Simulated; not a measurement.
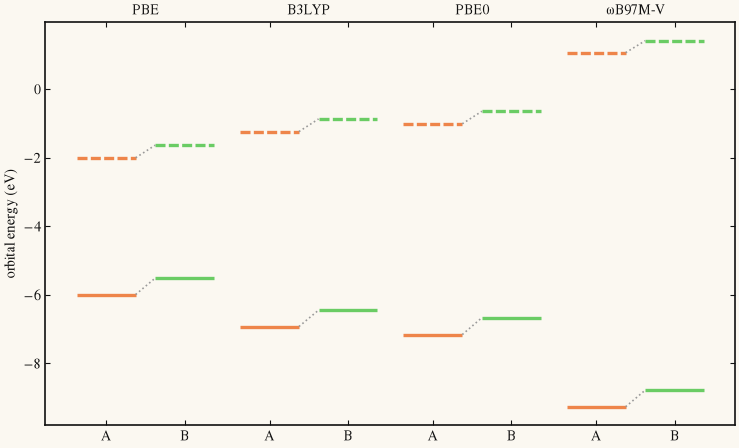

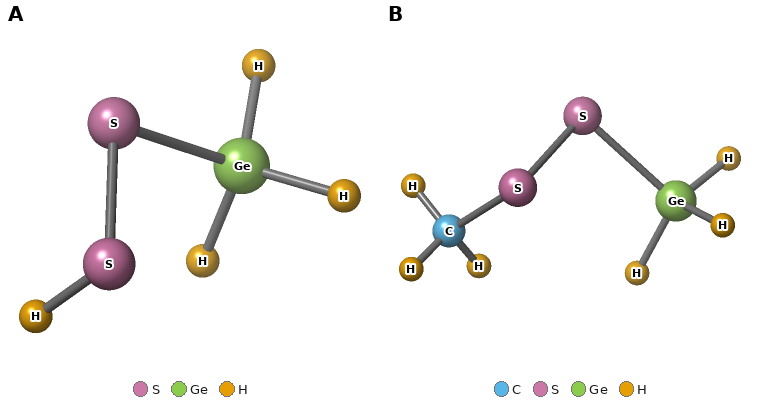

One change: A, GeH₄S₂ (SMILES S[S][GeH3]), becomes B, CH₆GeS₂ (SMILES CS[S][GeH3]). H on S is replaced by CH₃. HOMO (solid) and LUMO (dashed) computed in def2-TZVPP at PBE0-D4/def2-TZVP geometries, both minima by their frequencies, gas phase. Empty levels above zero depend strongly on the basis.

What does the change do to HOMO and LUMO?

Answer. PBE: the HOMO rises by 0.48 eV, the LUMO rises by 0.37 eV, and the separation goes from 3.99 to 3.88 eV. B3LYP: the HOMO rises by 0.48 eV, the LUMO rises by 0.37 eV, and the separation goes from 5.69 to 5.58 eV. PBE0: the HOMO rises by 0.49 eV, the LUMO rises by 0.37 eV, and the separation goes from 6.15 to 6.02 eV. ωB97M-V: the HOMO rises by 0.48 eV, the LUMO rises by 0.35 eV, and the separation goes from 10.33 to 10.19 eV.

Do the functionals agree on the effect?

Answer. They agree on the direction for both levels; the HOMO shift lies between 0.48 and 0.49 eV and the LUMO shift between 0.35 and 0.37 eV, while the separations themselves differ by up to 6.3 eV between functionals.

Caveats: one conformer of each flexible molecule.
